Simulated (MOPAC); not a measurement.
**KBr (SMILES [K][Br]): PM7**

What is the adiabatic ionisation energy of KBr at PM7? 

The calculation is run with MOPAC 23.2.5.

1 further run of the same task is left out (set aside as unsound or not needed).

## (1) Starting point

KBr has 2 atoms, charge 0, and is taken as a singlet. As SMILES, `[K][Br]`. All atoms were displaced at random from a relaxed shape. The run starts from this shape.

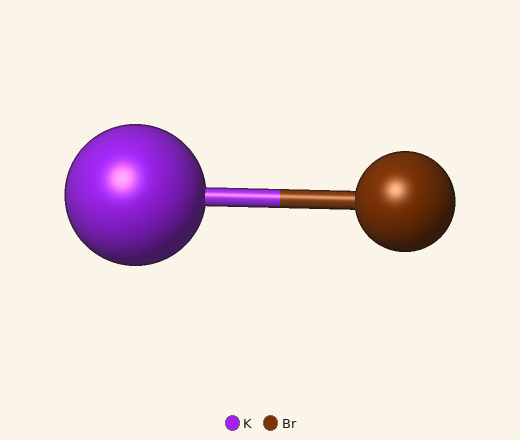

Viewed from a chosen angle; potassium purple, bromine brown.

## (2) A geometry optimisation at PM7

brk.mop reads:

```
PM7 EF BONDS DISP CYCLES=300 GNORM=0.01 GRADIENTS AUX(PRECISION=6) THREADS=1
job BrK

K 1.219903 1 -0.456002 1 0.631896 1
Br -1.181919 1 0.408386 1 -0.620820 1
```

Started as:

```
$ mopac brk.mop
```

brk.out, cut to the lines that bear on the results:

```text
MOPAC v23.2.5
PM7 CALCULATION RESULTS
[...]
 *  GNORM      - EXIT WHEN GRADIENT NORM DROPS BELOW 0.010
[...]
           Empirical Formula: K Br  =     2 atoms
      MOLECULAR POINT GROUP   :   C*v
[...]
 CYCLE:     1 TIME:   0.000 TIME LEFT:  2.00D  GRAD.:     1.726 HEAT: -36.79100
[...]
 CYCLE:     4 TIME:   0.000 TIME LEFT:  2.00D  GRAD.:     0.005 HEAT: -36.79589
[...]
     SCF FIELD WAS ACHIEVED
[...]
                              SUM =        -36.79589 KCAL/MOL = FINAL HEAT OF FORMATION
          TOTAL ENERGY            =       -229.87469 EV
          ELECTRONIC ENERGY       =       -263.95115 EV
          CORE-CORE REPULSION     =         34.07646 EV
          COSMO AREA              =        147.44 SQUARE ANGSTROMS
          COSMO VOLUME            =        161.16 CUBIC ANGSTROMS
          GRADIENT NORM           =          0.00512          =       0.00362 PER ATOM
          IONIZATION POTENTIAL    =          8.822624 EV
          HOMO LUMO ENERGIES (EV) =         -8.823 -0.457
          NO. OF FILLED LEVELS    =          4
          MOLECULAR WEIGHT        =        119.0023         POINT GROUP:  C*v
[...]
                             CARTESIAN COORDINATES
   1    K        1.221730312    -0.457291810     0.636623107
   2   Br       -1.183746312     0.409675810    -0.625547107
           Empirical Formula: K Br  =     2 atoms
      MOLECULAR POINT GROUP   :   C*v
[...]
              NET ATOMIC CHARGES AND DIPOLE CONTRIBUTIONS
  ATOM NO.   TYPE          CHARGE      No. of ELECS.   s-Pop       p-Pop       d-Pop
    1          K           0.748723        0.2513     0.00003     0.25125
    2         Br          -0.748723        7.7487     1.97724     5.77128     0.00020
 DIPOLE           X         Y         Z       TOTAL
 POINT-CHG.     8.651    -3.118     4.539    10.255
 HYBRID         0.047    -0.017     0.025     0.056
 SUM            8.698    -3.135     4.564    10.311
[...]
 * JOB ENDED NORMALLY *
[...]
```

Wall time 0.04 s (1 thread of Arm Neoverse N1, shared host).

The path in brief:

| step | energy from the first frame kept (eV) | largest force (eV/Å) |
| --- | --- | --- |
| 0 | 0.0000 | 0.0529 |
| 1 | -0.0002 | 0.0228 |
| 2 | -0.0002 | 0.0004 |
| 3 | -0.0002 | 0.0002 |

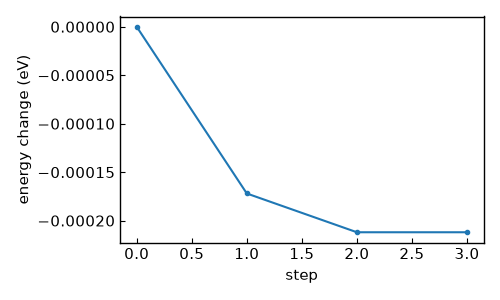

Energy along the run.

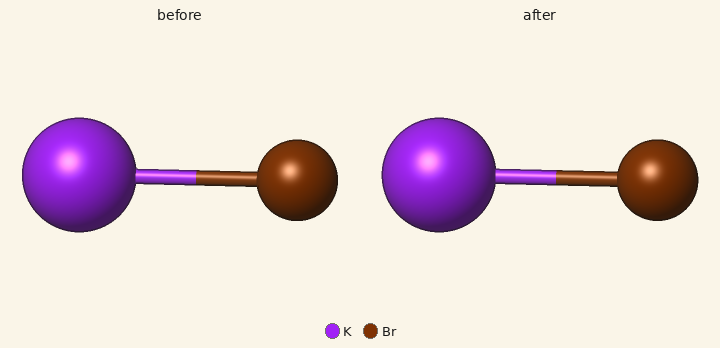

Before and after, at one scale.

After the run. Bond lengths: K1–Br2 2.851 Å.

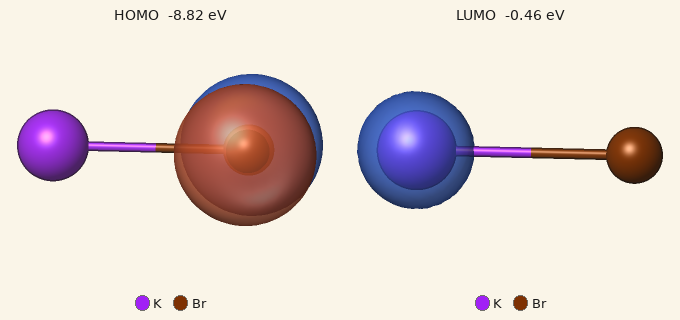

Frontier orbitals of this run, surfaces at ±0.2 Å^-3/2.

## (3) The doublet cation: a geometry optimisation at PM7

input.mop reads:

```
CYCLES=300 CHARGE=1 DOUBLET DISP GNORM=0.05 PM7 AUX(PRECISION=6) THREADS=1
BrK

K 1.221730 1 -0.457292 1 0.636623 1
Br -1.183746 1 0.409676 1 -0.625547 1
```

Started as:

```
$ mopac input.mop
```

input.out:

```text
MOPAC v23.2.5
PM7 CALCULATION RESULTS

 *  PM7        - The PM7 Hamiltonian to be used
 *  DOUBLET    - SPIN STATE DEFINED AS A DOUBLET
 *
 *
 *
 *                 CHARGE ON SYSTEM = +1
 *
 *
 *
 *  THREADS=1  - MULTI-THREADING NOT USED
 *  CYCLES=    - DO A MAXIMUM OF 300 STEPS
 *  GNORM      - EXIT WHEN GRADIENT NORM DROPS BELOW 0.050
 *  AUX        - OUTPUT AUXILIARY INFORMATION
 *  DISP       - PRINT DISPERSION AND HYDROGEN BOND ENERGIES
CYCLES=300 CHARGE=1 DOUBLET DISP GNORM=0.05 PM7 AUX(PRECISION=6) THREADS=1
 BrK

   ATOM   CHEMICAL          X               Y               Z
  NUMBER   SYMBOL      (ANGSTROMS)     (ANGSTROMS)     (ANGSTROMS)

     1       K          1.22173000  *  -0.45729200  *   0.63662300  *
     2      Br         -1.18374600  *   0.40967600  *  -0.62554700  *

          CARTESIAN COORDINATES

    NO.       ATOM           X           Y           Z

     1         K          1.2217     -0.4573      0.6366
     2        Br         -1.1837      0.4097     -0.6255

           Empirical Formula: K Br  =     2 atoms

      MOLECULAR POINT GROUP   :   C*v

 DOUBLET STATE CALCULATION

          UHF CALCULATION, NO. OF ALPHA ELECTRONS =    4
                           NO. OF BETA  ELECTRONS =    3

          Geometry optimization using EF

          DIAGONAL MATRIX USED AS START HESSIAN

 CYCLE:     1 TIME:   0.004 TIME LEFT:  2.00D  GRAD.:    51.798 HEAT:  160.0066
 CYCLE:     2 TIME:   0.004 TIME LEFT:  2.00D  GRAD.:    27.386 HEAT:  156.1992
 CYCLE:     3 TIME:   0.000 TIME LEFT:  2.00D  GRAD.:     9.541 HEAT:  154.1027
 CYCLE:     4 TIME:   0.000 TIME LEFT:  2.00D  GRAD.:     3.806 HEAT:  153.6871
 CYCLE:     5 TIME:   0.004 TIME LEFT:  2.00D  GRAD.:     1.260 HEAT:  153.5936
 CYCLE:     6 TIME:   0.000 TIME LEFT:  2.00D  GRAD.:     0.438 HEAT:  153.5769
 CYCLE:     7 TIME:   0.004 TIME LEFT:  2.00D  GRAD.:     0.374 HEAT:  153.5665
 CYCLE:     8 TIME:   0.004 TIME LEFT:  2.00D  GRAD.:     0.292 HEAT:  153.5601
 CYCLE:     9 TIME:   0.004 TIME LEFT:  2.00D  GRAD.:     0.201 HEAT:  153.5551
 CYCLE:    10 TIME:   0.000 TIME LEFT:  2.00D  GRAD.:     0.191 HEAT:  153.5510
 CYCLE:    11 TIME:   0.004 TIME LEFT:  2.00D  GRAD.:     0.123 HEAT:  153.5503
 CYCLE:    12 TIME:   0.000 TIME LEFT:  2.00D  GRAD.:     0.027 HEAT:  153.5501

     GRADIENT =  0.02711 IS LESS THAN CUTOFF =  0.05000

 -------------------------------------------------------------------------------
 CYCLES=300 CHARGE=1 DOUBLET DISP GNORM=0.05 PM7 AUX(PRECISION=6) THREADS=1
 BrK

     GEOMETRY OPTIMISED USING EIGENVECTOR FOLLOWING (EF).
     SCF FIELD WAS ACHIEVED

                              PM7 CALCULATION

          FINAL HEAT OF FORMATION =        153.55015 KCAL/MOL =     642.45381 KJ/MOL

          TOTAL ENERGY            =      -5110.69034 KCAL/MOL = ELECTRONIC ENERGY + CORE-CORE REPULSION
          ENERGY OF ATOMS         =       5264.24049 KCAL/MOL
                              SUM =        153.55015 KCAL/MOL
          DISPERSION ENERGY       =          0.00000 KCAL/MOL
                              SUM =        153.55015 KCAL/MOL = FINAL HEAT OF FORMATION

          TOTAL ENERGY            =       -221.62051 EV
          ELECTRONIC ENERGY       =       -250.37129 EV
          CORE-CORE REPULSION     =         28.75078 EV
          COSMO AREA              =        153.97 SQUARE ANGSTROMS
          COSMO VOLUME            =        167.89 CUBIC ANGSTROMS

          GRADIENT NORM           =          0.02711          =       0.01917 PER ATOM
          IONIZATION POTENTIAL    =         15.156806 EV
          ALPHA SOMO LUMO (EV)    =        -15.203 -4.811
          BETA  SOMO LUMO (EV)    =        -15.157 -7.573
          NO. OF ALPHA ELECTRONS  =          4
          NO. OF BETA  ELECTRONS  =          3
          MOLECULAR WEIGHT        =        119.0023         POINT GROUP:  C*v

          MOLECULAR DIMENSIONS (Angstroms)

            Atom       Atom       Distance
           Br     2    K     1     3.33499
           Br     2    K     1     0.00000
           Br     2    K     1     0.00000

          SCF CALCULATIONS        =         13

          WALL-CLOCK TIME         =      0.039 SECONDS
          COMPUTATION TIME        =      0.036 SECONDS

   ATOM   CHEMICAL          X               Y               Z
  NUMBER   SYMBOL      (ANGSTROMS)     (ANGSTROMS)     (ANGSTROMS)

     1       K          1.34099877  *  -0.55176635  *   0.87392382  *
     2      Br         -1.30301477  *   0.50415035  *  -0.86284782  *

                             CARTESIAN COORDINATES

   1    K        1.340998771    -0.551766346     0.873923821
   2   Br       -1.303014771     0.504150346    -0.862847821

           Empirical Formula: K Br  =     2 atoms

      MOLECULAR POINT GROUP   :   C*v

          ALPHA EIGENVALUES
 -28.42205 -16.06822 -15.52221 -15.20277  -4.81089  -3.56958  -3.56160  -3.56137
 244.81726 245.53143 245.88165 248.49010 248.51295

           BETA EIGENVALUES
 -26.89772 -15.47820 -15.15681  -7.57343  -4.81104  -3.56143  -3.55989  -3.55039
 249.04742 249.05671 250.11654 250.46694 250.80448

              NET ATOMIC CHARGES AND DIPOLE CONTRIBUTIONS

  ATOM NO.   TYPE          CHARGE      No. of ELECS.   s-Pop       p-Pop       d-Pop
    1          K           0.945852        0.0541     0.00001     0.05414
    2         Br           0.054148        6.9459     1.99332     4.95198     0.00055
 DIPOLE           X         Y         Z       TOTAL
 POINT-CHG.     7.840    -3.131     5.150     9.888
 HYBRID        -0.024     0.010    -0.016     0.031
 SUM            7.815    -3.121     5.134     9.858

          ATOMIC ORBITAL ELECTRON POPULATIONS

     Atom    s        px        py        pz      x^2-y^2     xz        z^2       yz        xy
    1  K   0.00001   0.03277   0.00684   0.01453
    2 Br   1.99332   1.79770   1.87557   1.27872   0.00002   0.00020   0.00016   0.00013   0.00004

                    (SZ)    =    0.500000
                    (S**2)  =    0.750994

          ATOMIC ORBITAL SPIN POPULATIONS

    Atom   Total    s     px     py     pz   x^2-y^2  xz     z^2    yz     xy
         Atomic
    1  K -0.0001 -0.000 -0.000 -0.000  0.000
    2 Br  1.0001  0.001  0.173  0.118  0.708  0.000 -0.000 -0.000 -0.000 -0.000

 *                    *
 * JOB ENDED NORMALLY *
 *                    *

 TOTAL JOB TIME:             0.04 SECONDS

 == MOPAC DONE ==
```

It took 0.06 s on 1 thread of Arm Neoverse N1, shared host.

Steps, from the record of the run:

| step | energy from the first frame kept (eV) | largest force (eV/Å) |
| --- | --- | --- |
| 0 | 0.0000 | 1.5883 |
| 1 | -0.1651 | 0.8397 |
| 2 | -0.2560 | 0.2926 |
| 3 | -0.2740 | 0.1167 |
| 4 | -0.2781 | 0.0386 |
| 5 | -0.2788 | 0.0134 |
| 6 | -0.2793 | 0.0115 |
| 7 | -0.2795 | 0.0090 |
| 8 | -0.2798 | 0.0062 |
| 9 | -0.2799 | 0.0059 |
| 10 | -0.2800 | 0.0038 |
| 11 | -0.2800 | 0.0008 |

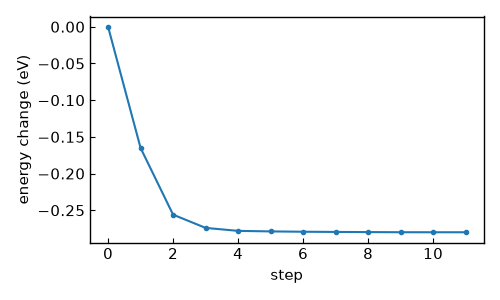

Energy along the run.

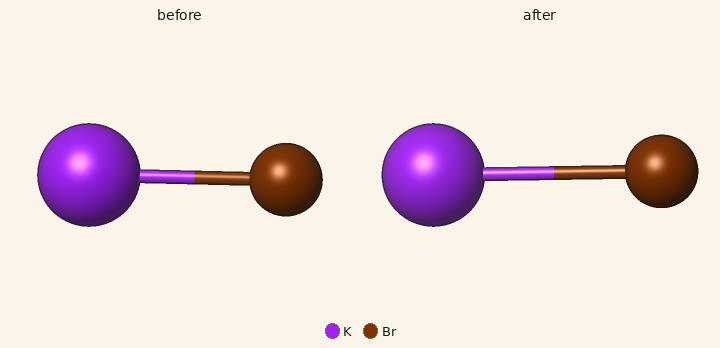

Before and after, at one scale.

After the run. Bond lengths: K1–Br2 3.335 Å.

## (4) Results

At PM7:

| quantity | value |
| --- | --- |
| run 1, PM7: total energy at the end | -8.44774 Eh |
| run 1, PM7: dipole moment | 10.31 D |
| run 1, PM7: HOMO energy | -8.82 eV |
| run 1, PM7: LUMO energy | -0.46 eV |
| run 1, PM7: HOMO–LUMO gap | 8.37 eV |
| run 1, PM7: bond length | 2.851 Å |
| run 1, PM7: heat of formation | -36.8 kcal/mol |
| doublet cation: total energy at the end | -8.14440 Eh |
| doublet cation: HOMO energy (over α and β) | -15.16 eV |
| doublet cation: LUMO energy (over α and β) | -7.57 eV |
| doublet cation: bond length | 3.335 Å |
| doublet cation: heat of formation | 153.6 kcal/mol |
| doublet cation: ⟨S²⟩ | 0.751 |
| adiabatic ionisation energy (to the doublet cation, no zero-point term) | 8.254 eV |

**Reading.** The adiabatic ionisation energy (to the doublet cation, no zero-point term) is 8.25 eV (796 kJ/mol). The optimisation (run 1, PM7) took 3 steps and changed the energy by -0.000 eV. The optimisation (doublet cation) took 11 steps and changed the energy by -0.280 eV.
